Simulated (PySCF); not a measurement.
C6H10S2: excited-state calculation

C6H10S2, computed with TDDFT PBE0/def2-SVPD, vertical, gas phase, core orbitals frozen in the response (PySCF 2.14.0).

The geometry comes from this level: GFN2-xTB.

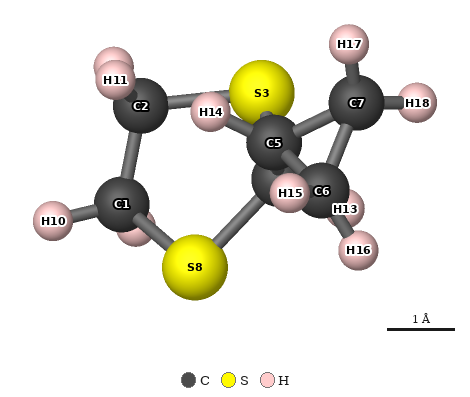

Fig. 1: The input geometry (ball-and-stick view, seen at a tilt; atoms are numbered from 1 in the order of the input).

### Key numbers

| quantity | value |
| --- | --- |
| outcome | converged |
| total energy | −1030.062288 hartree |
| HOMO | −6.43 eV |
| LUMO | −0.02 eV |
| dipole moment | 1.38 D |
| mean polarisability | 106.98 a.u. |
| lowest singlet excitation | 4.94 eV |
| hardware | 1 CPU thread, shared host |
| wall time | 65 s |
| peak memory | 1.1 GiB |

### Input
```
{"job": {"kind": "uv", "xc": "PBE0", "basis": "def2-SVPD", "nstates": 6, "ntriplets": 2}, "charge": 0, "multiplicity": 1}
C      2.519062     0.487387    -0.538909
C      2.179237    -0.816728     0.145387
S      0.792565    -1.550038    -0.773322
C     -0.191166    -0.018064    -0.717657
C     -1.018443     0.079928     0.527202
C     -2.262905     0.918059     0.519292
C     -2.368601    -0.573817     0.556124
S      0.970719     1.408188    -0.861325
H      3.002164     0.310540    -1.500571
H      3.151153     1.121676     0.080893
H      1.872009    -0.664821     1.180649
H      3.008112    -1.521303     0.108432
H     -0.821602    -0.013024    -1.607585
H     -0.438401     0.067791     1.441889
H     -2.502230     1.477576     1.410162
H     -2.519921     1.428519    -0.396128
H     -2.684184    -1.051402     1.470632
H     -2.696328    -1.084147    -0.336801
```

The first line tells a small driver script what to run in PySCF; the rest is the geometry in Å.

Run as:
```bash
OMP_NUM_THREADS=1 python <driver script> task.json out
```

### Log
```
coarse grid: 15968 points
cycle   1  E = -1029.9248022166  dE =  1.063e+00  |g| = 3.053e-01  |ddm| = 7.739e+00
cycle   2  E = -1029.9288369179  dE = -4.035e-03  |g| = 3.128e-01  |ddm| = 1.327e+00
cycle   3  E = -1029.9540710774  dE = -2.523e-02  |g| = 4.143e-02  |ddm| = 5.753e-01
cycle   4  E = -1029.9544071237  dE = -3.360e-04  |g| = 2.084e-02  |ddm| = 1.596e-01
cycle   5  E = -1029.9545166824  dE = -1.096e-04  |g| = 7.600e-03  |ddm| = 8.276e-02
cycle   6  E = -1029.9545315998  dE = -1.492e-05  |g| = 1.963e-03  |ddm| = 2.386e-02
cycle   7  E = -1029.9545325883  dE = -9.885e-07  |g| = 3.562e-04  |ddm| = 6.296e-03
final grid: 144464 points
cycle   8  E = -1030.0622577975  dE = -4.913e-05  |g| = 1.074e-02  |ddm| = 2.068e-01
cycle   9  E = -1030.0622321981  dE =  2.560e-05  |g| = 1.452e-02  |ddm| = 4.682e-02
cycle  10  E = -1030.0622876565  dE = -5.546e-05  |g| = 1.165e-03  |ddm| = 2.920e-02
cycle  11  E = -1030.0622880009  dE = -3.443e-07  |g| = 3.215e-04  |ddm| = 4.851e-03
cycle  12  E = -1030.0622880257  dE = -2.486e-08  |g| = 8.644e-05  |ddm| = 1.015e-03
cycle  13  E = -1030.0622880273  dE = -1.608e-09  |g| = 4.345e-05  |ddm| = 3.548e-04
cycle  14  E = -1030.0622880278  dE = -5.075e-10  |g| = 6.860e-06  |ddm| = 1.211e-04
```

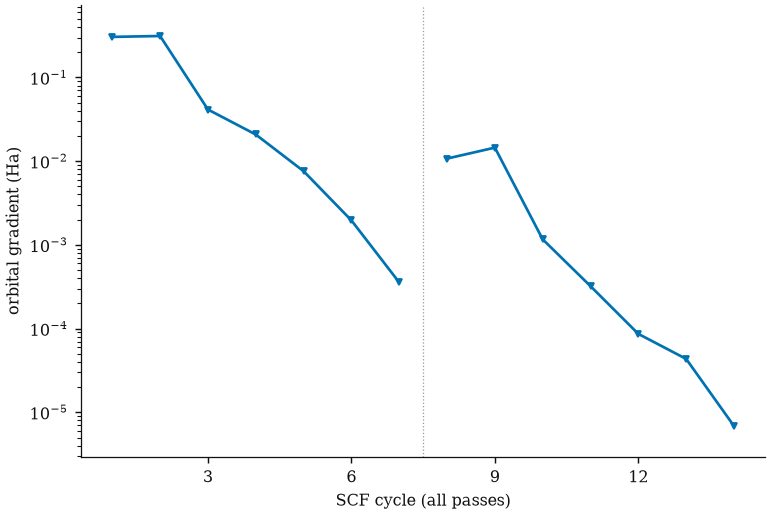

Fig. 2: Convergence of the self-consistent field: orbital gradient against the SCF cycle. The dotted line marks the change from a coarse to the final integration grid. The first 7 cycles use a coarse grid, the final grid takes over at cycle 8, and the field converges after 14 cycles in all.

```
converged SCF energy = -1030.0622880278

Static polarisability (au): isotropic 106.976, principal 87.797 108.946 124.185

Singlet excitations
state   eV       nm        f      main configurations
  1   4.9432    250.8   0.00285   H->L 0.89
  2   5.0895    243.6   0.00240   H-1->L 0.90
  3   5.9189    209.5   0.00720   H->L+1 0.73, H->L+2 0.10
  4   6.0408    205.2   0.00246   H->L+2 0.68, H->L+1 0.13
  5   6.1295    202.3   0.02854   H-1->L+1 0.81
  6   6.2147    199.5   0.03471   H-1->L+2 0.73, H->L+4 0.10

Triplet excitations (Tamm-Dancoff, eV): 4.4900 4.6329
```

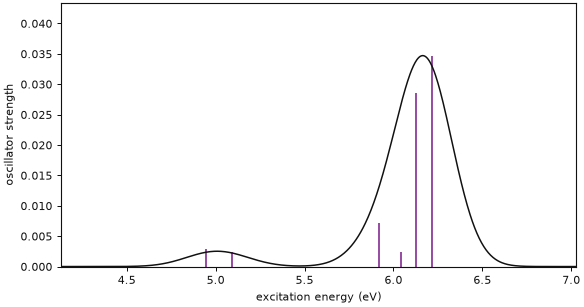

Fig. 3: Computed excitations as sticks (degenerate states added up, dark ones marked on the axis), with a Gaussian envelope of 0.35 eV full width at half maximum, scaled to the tallest. Of the 6 states the lowest lies at 4.94 eV (f = 0.003); the strongest line is at 6.21 eV, or 200 nm (f = 0.035).

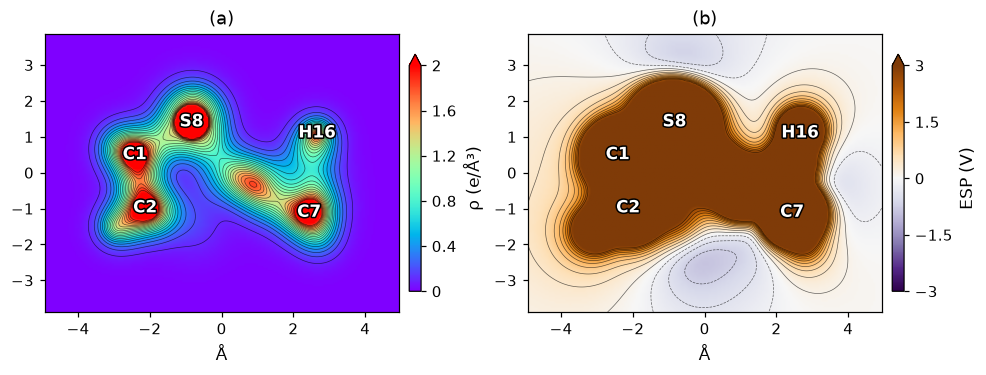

Fig. 4: (a) total electron density; (b) electrostatic potential on the plane of atoms C2, C1 and S8. The section cuts through C, S and H sites.

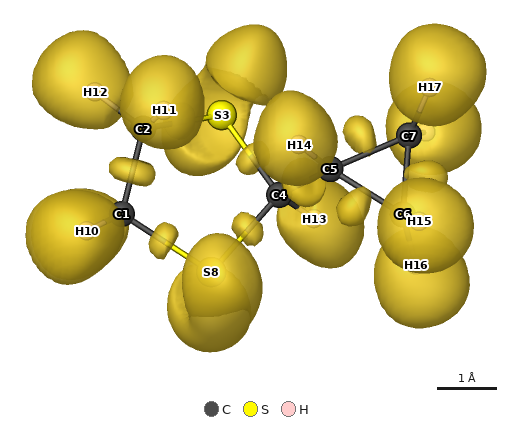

Fig. 5: Isosurface of the electron localisation function at 0.85 (yellow), seen face on. Only the valence region is drawn (cores and ρ < 0.01 e/Å³ removed). Along the contacts the grid gives the following. C–C (1.50 Å): the ELF peaks at about 0.90 between the atoms, which marks localised, shared-pair bonding.

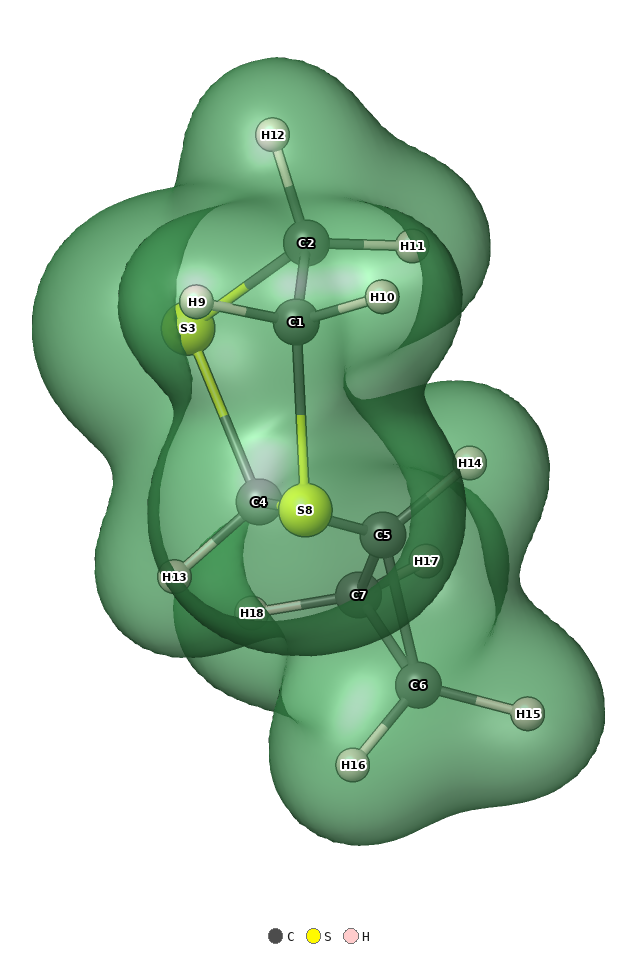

Fig. 6: Isosurface of the total electron density at 0.1 e/Å³ (green), seen at an oblique angle. At this value the surface is in one piece. On the grid the lowest density along these lines, outside the cores, is 1.6 e/Å³ (C–C, 1.50 Å), 1.2 e/Å³ (C–S, 1.82 Å) and 1.9 e/Å³ (C–H, 1.08 Å).

Hardware: one thread of Arm Neoverse V1. The machine was shared with other jobs.
